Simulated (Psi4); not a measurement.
# M06-L/cc-pVTZ run of SiHCl (SMILES [SiH]Cl)

What is the vertical singlet–triplet gap of SiHCl at M06-L/cc-pVTZ? 

The calculation is run with Psi4 1.11.

5 further runs of the same task are left out: 3 that didn't finish, 2 set aside as unsound or not needed.

### Step 1. The system as given

The species is SiHCl (3 atoms), meant as a singlet with charge 0. As SMILES, `[SiH]Cl`. Geometry: relaxed at PBE0-D4/def2-TZVP.

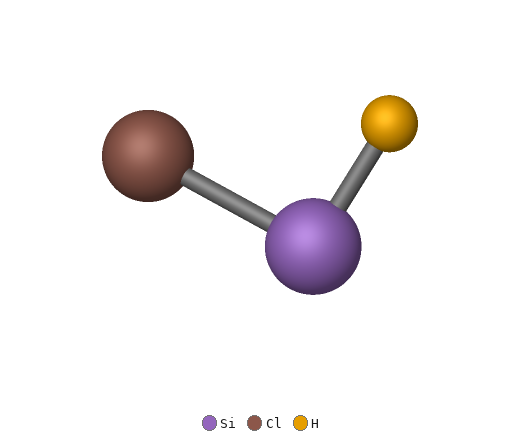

Viewed from a chosen angle; silicon purple, chlorine brown, hydrogen amber.

### Step 2. A single-point energy at M06-L/cc-pVTZ

File clhsi.xyz:

```xyz
3
ClHSi
Si    -0.548300     0.570970    -0.233910
Cl     1.275420     0.352820     0.736230
H     -0.727130    -0.923790    -0.502320
```

File clhsi.py:

```python
import psi4

psi4.set_memory('2200 MB')
psi4.set_num_threads(1)
psi4.set_output_file('clhsi.out', False)

with open('clhsi.xyz') as f:
    atoms = ''.join(f.readlines()[2:])
mol = psi4.geometry('0 1\n' + atoms + 'symmetry c1')

psi4.set_options({
    'basis': 'cc-pVTZ',
    'puream': True,
    'e_convergence': 1e-09,
    'd_convergence': 1e-08,
    'scf_type': 'pk',
    'dft_radial_points': 99,
    'dft_spherical_points': 590,
})

energy_value = psi4.energy("M06-L", molecule=mol)
print(f'M06-L energy: {energy_value:.10f} Eh')
for k, v in sorted(psi4.core.scalar_variables().items()):
    print(f'{k:45s} {v:18.10f}')
```

Started as:

```bash
$ python clhsi.py
```

clhsi.out:

```text
[...]
  Running in c1 symmetry.
[...]
  Nuclear repulsion =   68.835515998020284
[...]
  Multiplicity = 1
[...]
  Nalpha       = 16
  Nbeta        = 16
[...]
    Number of basis functions: 82
[...]
   @RKS iter   1:  -750.26259411268882   -2.53010e-01   3.80350e-03 ADIIS/DIIS
[...]
   @RKS iter  12:  -750.30120286125225   -6.82121e-13   1.98779e-09 DIIS
[...]
    Orbital Energies [Eh]
    ---------------------
    Doubly Occupied:
       1A   -101.194887     2A    -65.886500     3A     -9.412979
       4A     -7.117908     5A     -7.115076     6A     -7.112108
       7A     -5.287694     8A     -3.603212     9A     -3.596939
      10A     -3.590524    11A     -0.798661    12A     -0.478214
      13A     -0.354898    14A     -0.326613    15A     -0.312997
      16A     -0.223568
[...]
  @RKS Final Energy:  -750.30120286125225
   => Energetics <=
    Nuclear Repulsion Energy =             68.8355159980202842
    One-Electron Energy =               -1174.2840435193797930
    Two-Electron Energy =                 404.6581487301423294
    DFT Exchange-Correlation Energy =     -49.5108240700351701
    Empirical Dispersion Energy =           0.0000000000000000
    VV10 Nonlocal Energy =                  0.0000000000000000
    Total Energy =                       -750.3012028612522499
[...]
 Multipole Moments:
 ------------------------------------------------------------------------------------
     Multipole            Electronic (a.u.)      Nuclear  (a.u.)        Total (a.u.)
 ------------------------------------------------------------------------------------
 L = 1.  Multiply by 2.5417464519 to convert [e a0] to [Debye]
 Dipole X            :          1.8329106           -2.2079082           -0.3749976
 Dipole Y            :          1.1352056           -1.2013293           -0.0661236
 Dipole Z            :         -0.0000000           -0.0000000           -0.0000000
 Magnitude           :                                                    0.3807828
[...]
```

Standard output:

```text
M06-L energy: -750.3012028613 Eh
CURRENT ENERGY                                   -750.3012028613
CURRENT REFERENCE ENERGY                         -750.3012028613
DD SOLVATION ENERGY                                 0.0000000000
DFT FUNCTIONAL TOTAL ENERGY                      -750.3012028613
DFT TOTAL ENERGY                                 -750.3012028613
DFT VV10 ENERGY                                     0.0000000000
DFT XC ENERGY                                     -49.5108240700
GRID ELECTRONS ALPHA                               16.0000000117
GRID ELECTRONS BETA                                16.0000000117
GRID ELECTRONS TOTAL                               32.0000000234
NUCLEAR REPULSION ENERGY                           68.8355159980
ONE-ELECTRON ENERGY                             -1174.2840435194
PCM POLARIZATION ENERGY                             0.0000000000
PE ENERGY                                           0.0000000000
SCF ITERATION ENERGY                             -750.3012028613
SCF ITERATIONS                                     12.0000000000
SCF TOTAL ENERGY                                 -750.3012028613
TWO-ELECTRON ENERGY                               404.6581487301
XC GRID RADIAL POINTS                              99.0000000000
XC GRID SPHERICAL POINTS                          590.0000000000
XC GRID TOTAL POINTS                           165368.0000000000
```

Wall time 46 s (1 thread of Intel Xeon at 2.50GHz (Skylake/Cascade Lake), shared host); peak memory 1.4 GiB.

### Step 3. The triplet: energy and gradient at UM06-L/cc-pVTZ

File clhsi.inp:

```
memory 2.2 GB

molecule system {
  0 3
  Si
  Cl 1 R2
  H 1 R3 2 A3

  R2 = 2.077189
  R3 = 1.52916
  A3 = 94.70332
  symmetry c1
}

set {
  basis cc-pVTZ
  reference uks
  puream true
  e_convergence 1e-09
  d_convergence 1e-08
  scf_type pk
  dft_radial_points 99
  dft_spherical_points 590
  maxiter 100
}

energy_value, wavefunction = gradient("m06-l", return_wfn=True)
oeprop(wavefunction, "QUADRUPOLE", "MAYER_INDICES", "WIBERG_LOWDIN_INDICES", title="M06-L")
```

Started as:

```bash
$ psi4 clhsi.inp clhsi.out -n 1
```

clhsi.out:

```text
[...]
  Running in c1 symmetry.
[...]
  Nuclear repulsion =   68.835528784326954
[...]
  Multiplicity = 3
[...]
  Nalpha       = 17
  Nbeta        = 15
[...]
    Number of basis functions: 82
[...]
   @UKS iter   1:  -750.19549191774956   -1.85907e-01   3.84435e-03 DIIS/ADIIS
[...]
   @UKS iter  13:  -750.24083934814951   -4.43379e-12   6.84315e-09 DIIS
[...]
   @S^2 Observed:                2.004990760E+00
[...]
    Orbital Energies [Eh]
    ---------------------
    Alpha Occupied:
       1A   -101.199667     2A    -65.888114     3A     -9.416802
       4A     -7.123308     5A     -7.117731     6A     -7.117209
       7A     -5.291149     8A     -3.603080     9A     -3.601117
      10A     -3.600419    11A     -0.803277    12A     -0.501334
      13A     -0.372378    14A     -0.328070    15A     -0.326327
      16A     -0.267623    17A     -0.166731
    Alpha Virtual:
      18A     -0.035823    19A      0.021882    20A      0.141525
      21A      0.145104    22A      0.162204    23A      0.169323
      24A      0.207439    25A      0.225627    26A      0.247795
[...]
  @UKS Final Energy:  -750.24083934814951
   => Energetics <=
    Nuclear Repulsion Energy =             68.8355287843269537
    One-Electron Energy =               -1174.1372515871569249
    Two-Electron Energy =                 404.5684228587985558
    DFT Exchange-Correlation Energy =     -49.5075394041181269
    Empirical Dispersion Energy =           0.0000000000000000
    VV10 Nonlocal Energy =                  0.0000000000000000
    Total Energy =                       -750.2408393481495068
[...]
  -Total Gradient:
     Atom            X                  Y                   Z
    ------   -----------------  -----------------  -----------------
       1        0.022959029337     0.015094982985     0.000000000000
       2       -0.010442670204    -0.001777391879     0.000000000000
       3       -0.012588046088    -0.013186972162     0.000000000000
[...]
 Multipole Moments:
 ------------------------------------------------------------------------------------
     Multipole            Electronic (a.u.)      Nuclear  (a.u.)        Total (a.u.)
 ------------------------------------------------------------------------------------
 L = 1.  Multiply by 2.5417464519 to convert [e a0] to [Debye]
 Dipole X            :          1.4660916           -1.4276608            0.0384308
 Dipole Y            :         -1.5859304            2.0687757            0.4828453
 Dipole Z            :         -0.0000000            0.0000000           -0.0000000
 Magnitude           :                                                    0.4843722
 L = 2.  Multiply by 1.3450342976 to convert [e a0^2] to [Debye ang]
 Quadrupole XX       :        -26.9886000            8.0986875          -18.8899125
 Quadrupole XY       :          7.0790500           -6.7590224            0.3200276
[...]
```

Wall time 1.8 min (1 thread of Intel Xeon at 2.50GHz (Skylake/Cascade Lake), shared host); peak memory 1.4 GiB.

### Step 4. Summary of results

At M06-L/cc-pVTZ:

```
                                        quantity          value
                           singlet: total energy  -750.30120 Eh
                          singlet: dipole moment         0.97 D
                            singlet: HOMO energy       -6.08 eV
                            singlet: LUMO energy       -3.53 eV
                          singlet: HOMO–LUMO gap        2.56 eV
                           triplet: total energy  -750.24084 Eh
                          triplet: dipole moment         1.23 D
     triplet: HOMO energy (highest over α and β)       -4.54 eV
                                   triplet: ⟨S²⟩          2.005
               triplet: largest force on an atom     1.413 eV/Å
vertical energy of the triplet above the singlet       1.643 eV
```

What this shows: At this shape the triplet lies 1.64 eV (38 kcal/mol) above the singlet.
